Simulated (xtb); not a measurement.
# CH6BFOSi (SMILES FBOC[SiH3]) at GFN-FF

Aim: the energy change on altering one bond length of CH6BFOSi at GFN-FF, from 2 runs. 

Program for the calculation: xtb 6.7.1.

5 further runs of the same task are left out: 5 set aside as unsound or not needed.

### 1 The structure to begin with

CH6BFOSi has 11 atoms, charge 0, and is taken as a singlet. SMILES: `FBOC[SiH3]`. The shape was relaxed beforehand at GFN2-xTB. This is one conformer, not always the lowest.

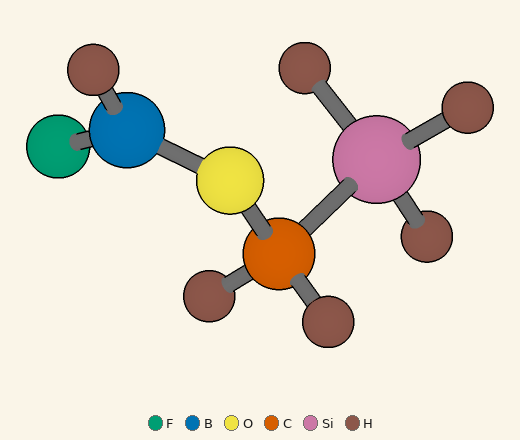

The structure, seen from a chosen angle (fluorine teal, boron blue, oxygen yellow, carbon orange, silicon pink, hydrogen brown).

### 2 Energy and gradient at GFN-FF

File start.xyz:

```xyz
11
start
F     -1.15543000     0.28023000     2.05719000
B      0.09098000     0.72240000     1.84049000
O      0.83592000     0.22027000     0.88112000
C      0.40061000    -0.79723000    -0.01871000
Si    -0.26575000     0.04924000    -1.59653000
H      0.51167000     1.56796000     2.52934000
H      1.27264000    -1.42324000    -0.22114000
H     -0.35942000    -1.42086000     0.45833000
H     -1.38844000     0.90891000    -1.22463000
H      0.81629000     0.84642000    -2.17348000
H     -0.69357000    -1.01090000    -2.51138000
```

On the command line:

```console
$ xtb --grad --gff --chrg 0 --parallel 1 -- start.xyz > out.txt
```

Output, shortened:

```text
* xtb version 6.7.1
[...]
         ::                     SUMMARY                     ::
         :::::::::::::::::::::::::::::::::::::::::::::::::::::
         :: total energy              -1.231844777173 Eh    ::
         :: gradient norm              0.039437531448 Eh/a0 ::
         ::.................................................::
         :: bond energy               -1.222442370266 Eh    ::
         :: angle energy               0.021057244759 Eh    ::
         :: torsion energy             0.000281071035 Eh    ::
         :: repulsion energy           0.054909393662 Eh    ::
         :: electrostat energy        -0.079329286440 Eh    ::
         :: dispersion energy         -0.004468936537 Eh    ::
         :: HB energy                 -0.000000192627 Eh    ::
         :: XB energy                  0.000000000000 Eh    ::
         :: bonded atm energy         -0.001851700759 Eh    ::
         :: external energy            0.000000000000 Eh    ::
         :: add. restraining           0.000000000000 Eh    ::
         :: total charge               0.000000000000 e     ::
[...]
molecular dipole:
                 x           y           z       tot (Debye)
 q only:        0.262      -0.141      -1.173       3.077
           -------------------------------------------------
          | TOTAL ENERGY               -1.231844777173 Eh   |
          | GRADIENT NORM               0.039437531448 Eh/α |
           -------------------------------------------------
########################################################################
[WARNING] Runtime exception occurred
-1- gfnff_setup: Could not read topology file.
########################################################################
[...]
```

Standard error:

```text
normal termination of xtb
```

Wall time 0.044 s (1 thread of Intel Xeon Platinum 8259CL at 2.50GHz (Skylake/Cascade Lake), shared host).

### 3 The distorted shape, same level

File struc.tmol:

```
$coord
     -2.694579378365      0.152986557871      4.160063877739  f
     -0.339205839370      0.988566758397      3.750560226532  b
      1.068526739908      0.039678579439      1.937613674350  o
      0.245910060598     -1.883117752368      0.237181415628  c
     -1.013327839808     -0.283521279656     -2.744466258329  si
      0.455783043998      2.586443580336      5.052298067481  h
      1.893807933055     -3.066105203645     -0.145355843780  h
     -1.190338485902     -3.061607655468      1.138656366119  h
     -3.134904462664      1.341019577901     -2.041677112581  h
      1.542564538271      1.599501986406     -4.107281937352  h
     -1.821790470445     -2.286895533417     -4.473282203443  h
$end
```

On the command line:

```console
$ xtb struc.tmol --dipole --gfnff --grad > struc.out 2> xtb.err
```

Output, shortened:

```text
* xtb version 6.7.1
[...]
         ::                     SUMMARY                     ::
         :::::::::::::::::::::::::::::::::::::::::::::::::::::
         :: total energy              -1.199720183227 Eh    ::
         :: gradient norm              0.121112421409 Eh/a0 ::
         ::.................................................::
         :: bond energy               -1.182735928997 Eh    ::
         :: angle energy               0.016839266219 Eh    ::
         :: torsion energy             0.000281004203 Eh    ::
         :: repulsion energy           0.051760583309 Eh    ::
         :: electrostat energy        -0.079308061567 Eh    ::
         :: dispersion energy         -0.004719925834 Eh    ::
         :: HB energy                 -0.000000192627 Eh    ::
         :: XB energy                  0.000000000000 Eh    ::
         :: bonded atm energy         -0.001836927932 Eh    ::
         :: external energy            0.000000000000 Eh    ::
         :: add. restraining           0.000000000000 Eh    ::
         :: total charge               0.000000000000 e     ::
[...]
molecular dipole:
                 x           y           z       tot (Debye)
 q only:        0.286      -0.123      -1.200       3.151
           -------------------------------------------------
          | TOTAL ENERGY               -1.199720183227 Eh   |
          | GRADIENT NORM               0.121112421409 Eh/α |
           -------------------------------------------------
########################################################################
[WARNING] Runtime exception occurred
-1- gfnff_setup: Could not read topology file.
########################################################################
[...]
```

Standard error:

```text
normal termination of xtb
```

It took 0.043 s on 1 thread of Intel Xeon Platinum 8259CL at 2.50GHz (Skylake/Cascade Lake), shared host.

### 4 Results

At GFN-FF:

| quantity | value |
| --- | --- |
| first shape: steric energy (arbitrary zero) | -1.23184 Eh |
| first shape: dipole moment (from atomic charges) | 3.08 D |
| first shape: dispersion energy | -11.73 kJ/mol |
| first shape: largest force on an atom | 1.452 eV/Å |
| distorted shape: steric energy (arbitrary zero) | -1.19972 Eh |
| distorted shape: dipole moment (from atomic charges) | 3.15 D |
| distorted shape: dispersion energy | -12.39 kJ/mol |
| distorted shape: largest force on an atom | 4.252 eV/Å |
| energy change with the Si5–H10 bond stretched from 1.463 to 1.828 Å | 0.874 eV |

**Reading.** With the Si5–H10 bond stretched from 1.463 to 1.828 Å the energy rises by 0.87 eV (20.2 kcal/mol). The first shape isn't relaxed at this level, so the change isn't measured from a minimum. The largest force (first shape) is 1.45 eV/Å: the shape isn't a stationary point for this species at this level.
